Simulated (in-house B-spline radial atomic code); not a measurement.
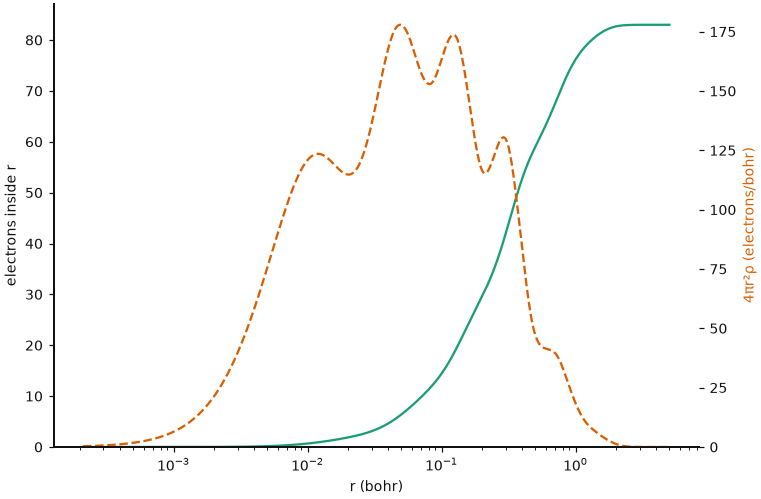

The americium ion Am¹²⁺; electrons: [Xe] 4f14 5d10 5f1 6s2 6p2 (high spin). The calculation used an in-house B-spline radial code at this level: non-relativistic LDA (Slater, VWN5), spin-polarised, spherical fractional occupations, point nucleus, basis-set limit.

The plot shows the number of electrons inside radius r (solid) and the radial density 4πr²ρ (dashed).

Q: What does the plot show?

Answer: The count levels off at 83 electrons. Half of them lie within 0.297 bohr, 90 % within 0.927 bohr and 99 % within 1.74 bohr. The radial density has minima at 0.020, 0.081 and 0.21 bohr, where the count stands at 1.9, 11.5 and 30.9; these part the shells that the density resolves.

The run behind this took 0.19 s (wall time) on one thread (processor not recorded).
